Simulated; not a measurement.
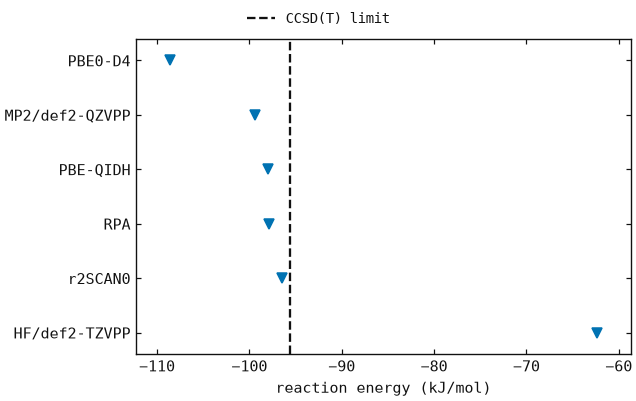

Electronic reaction energy of GeNH₄Cl ([NH2][GeH2][Cl]) + CH₃ ([CH3]) [doublet] → GeNH₃Cl ([NH2][GeH][Cl]) [doublet] + CH₄ (C) (SMILES in brackets) at several levels (functionals in def2-TZVPP unless a basis is named), isolated molecules at PBE0-D4 triple-zeta geometries, minima by their frequencies, no zero-point or thermal terms. The line is frozen-core CCSD(T) at the basis limit (MP2 extrapolated from triple and quadruple zeta, plus CCSD(T) less MP2 in a smaller set). PBE-QIDH and RPA hold a correlation term that converges slowly with the basis, so part of the distance to the limit is basis error. No dispersion term is added to PBE-QIDH and r2SCAN0. The distance of MP2/def2-QZVPP to the limit includes basis error.

Which level comes closest to the line (CCSD(T) limit), and which misses most?

Answer. Closest r2SCAN0 (−96.5 kJ/mol), against −95.6 kJ/mol; farthest HF/def2-TZVPP (−62.4 kJ/mol).

What do zero-point energy and temperature add?

Answer. Zero-point change 14.3 kJ/mol; at 298.15 K and 1 bar the CCSD(T) limit plus thermal terms gives an enthalpy of reaction of −82.1 and a free energy of −81.1 kJ/mol (harmonic PBE0-D4 modes, ideal gas).

Known limits of this run: no scalar relativity up to krypton; outer-core shells are correlated without core-valence functions, which makes the correlated values less sure.
